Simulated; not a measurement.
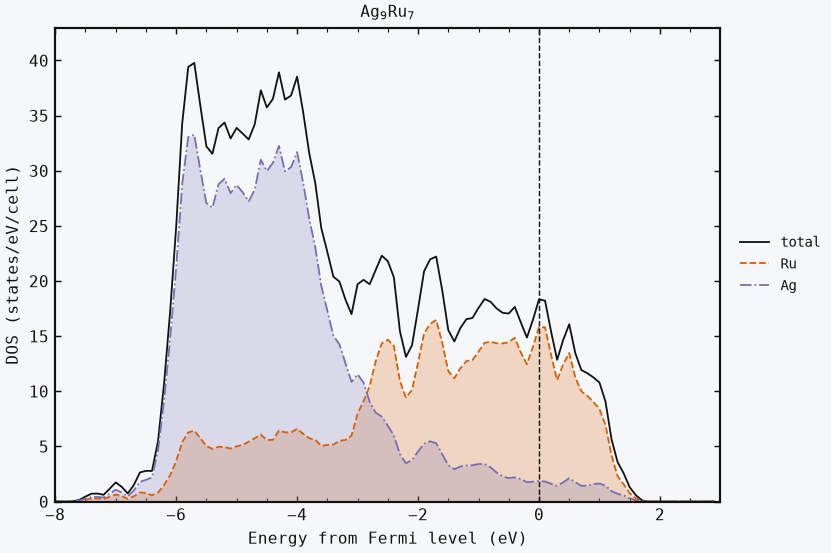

Density of states. Energies are counted from the Fermi level. The partial curves are projected on Löwdin-orthogonalised atomic shells.

System: Ag₉Ru₇, space group Amm2 (No. 38), 16 atoms in the cell.

```cif
data_structure
_symmetry_space_group_name_H-M 'P 1'
_symmetry_Int_Tables_number 1
_cell_length_a 5.7322
_cell_length_b 5.7322
_cell_length_c 9.1067
_cell_angle_alpha 90.000
_cell_angle_beta 90.000
_cell_angle_gamma 121.655
_cell_volume 254.71
loop_
_atom_site_label
_atom_site_type_symbol
_atom_site_fract_x
_atom_site_fract_y
_atom_site_fract_z
_atom_site_occupancy
Ru1 Ru 0.81564 0.12054 0.12429 1
Ru2 Ru 0.83348 0.16353 0.62430 1
Ru3 Ru 0.37973 0.68464 0.12429 1
Ru4 Ru 0.33675 0.66680 0.62429 1
Ru5 Ru 0.80828 0.69199 0.62429 1
Ru6 Ru 0.66139 0.83889 0.38625 1
Ru7 Ru 0.66139 0.83889 0.86234 1
Ag1 Ag 0.33499 0.16529 0.12429 1
Ag2 Ag 0.33032 0.16995 0.62429 1
Ag3 Ag 0.84835 0.65192 0.12429 1
Ag4 Ag 0.67005 0.33720 0.37783 1
Ag5 Ag 0.67004 0.33720 0.87075 1
Ag6 Ag 0.16289 0.33738 0.37051 1
Ag7 Ag 0.16289 0.33738 0.87808 1
Ag8 Ag 0.16308 0.83023 0.37783 1
Ag9 Ag 0.16308 0.83023 0.87075 1
```

DFT PBE, scalar-relativistic, plane waves, PAW, no spin polarisation, 7×7×4 k mesh, 420 eV cutoff.

Metal or insulator, and how many states lie at the Fermi level?

Answer. It is a metal. The density of states at the Fermi level is about 17 per eV and cell (mean within 0.25 eV), or 1 per atom.

Which states dominate at the Fermi level?

Answer. By projected weight, the states within 0.3 eV of the Fermi level are Ru (90 %).

Time and hardware: the PBE single point behind this (16 atoms in its input) took 42 s on 4 threads of Intel Xeon 6975P-C (Granite Rapids), with a peak memory of 2.2 GiB. Launch command: `dft run input.yaml --threads 4 --pin off --max-ram 9216MiB --backend cpu --events-out ev --progress --plain --runs-dir out`. The host was shared, and the program was a development build.
